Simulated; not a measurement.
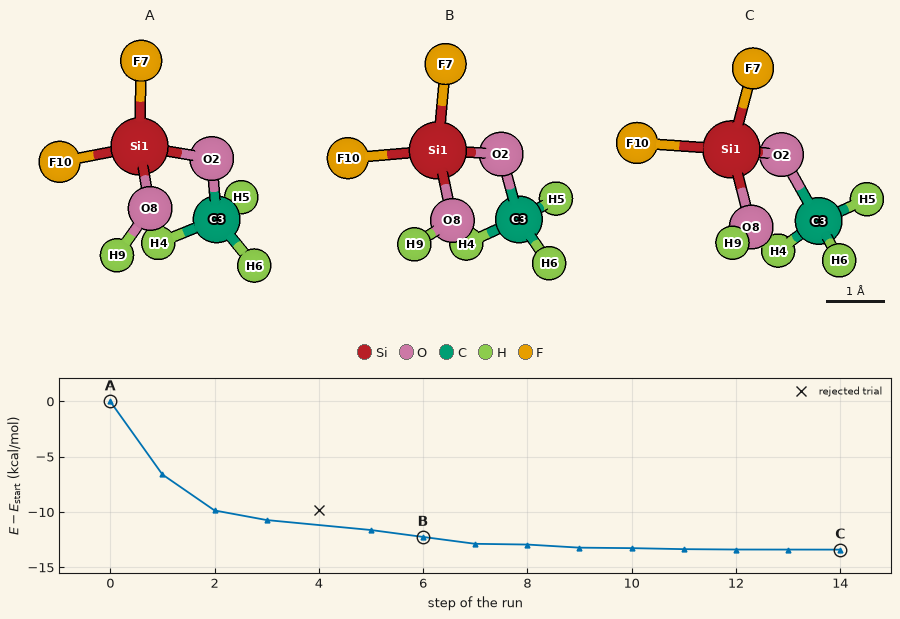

Frames of a relaxation of CH4F2O2Si, marked on the history of the run. The picture is a ball-and-stick view, seen from a free direction.

The run prepares the start of a later molecular dynamics calculation, from a guessed geometry.

Theory: RKS PBE0-D4/6-31G.

Input file:
```yaml
crystal:
  periodic: [false, false, false]
  atoms:
    - { symbol: Si, position_ang: [0.0, 0.0, 0.0] }
    - { symbol: O, position_ang: [0.0, 0.0, 1.68] }
    - { symbol: C, position_ang: [-1.1112, -0.3437, 2.4945] }
    - { symbol: H, position_ang: [-1.814, -0.9775, 1.9143] }
    - { symbol: H, position_ang: [-0.7584, -0.9037, 3.3856] }
    - { symbol: H, position_ang: [-1.6313, 0.5809, 2.8212] }
    - { symbol: F, position_ang: [1.4994, 0.0, -0.5295] }
    - { symbol: O, position_ang: [-0.7913, 1.3709, -0.5594] }
    - { symbol: H, position_ang: [-1.7491, 1.1401, -0.7818] }
    - { symbol: F, position_ang: [-0.7489, -1.2974, -0.5295] }
basis:
  gaussian: { orbitals: "6-31G" }
hamiltonian:
  xc: pbe0
  dispersion: d4
relax:
  f_tol: 0.02
  max_steps: 40
```

Command:
```bash
dft run input.yaml --threads 1 --pin off --max-ram 2048MiB --backend cpu --events-out ev --progress --plain --runs-dir out
```

Question: What happens along the run?

Answer: O2 moves most after the best rigid fit: 0.68 Å. Largest moves by element: O 0.68 Å, H 0.66 Å, F 0.61 Å, Si 0.19 Å, C 0.08 Å. Among the contacts that change: Si1–F10 1.589 → 1.668 Å, Si1–F7 1.590 → 1.664 Å, O8–H9 1.010 → 0.963 Å, O2–C3 1.420 → 1.446 Å. Among the angles between lasting bonds that change: Si1–O8–H9 109.5° → 130.9°, F7–Si1–F10 109.5° → 104.1°, Si1–O2–C3 125.0° → 128.5°. Among other motions, groups turn about Si1–O8 by about 80°, O2–C3 by about 65°, Si1–O2 by about 60°. Over 13 accepted moves (14 points after the start) the energy falls by 13.4 kcal/mol. The largest force component goes from 2.6 to 0.017 eV/Å. The line search rejected the trial step at point 4 of the run, counted from 0. The forces were under the threshold at step 12 (counted from 0), but the run went on from there. Cost: 67 s on 1 thread of Arm Neoverse V1, with other jobs on the host, peak memory 0.16 GiB. From step 0 to 6: H9 moves most (0.57 Å), energy −12.2 kcal/mol. From step 6 to 14: O2 moves most (0.41 Å), energy −1.15 kcal/mol.

Limits of the set-up: the basis has no polarisation functions, which atoms past neon need.
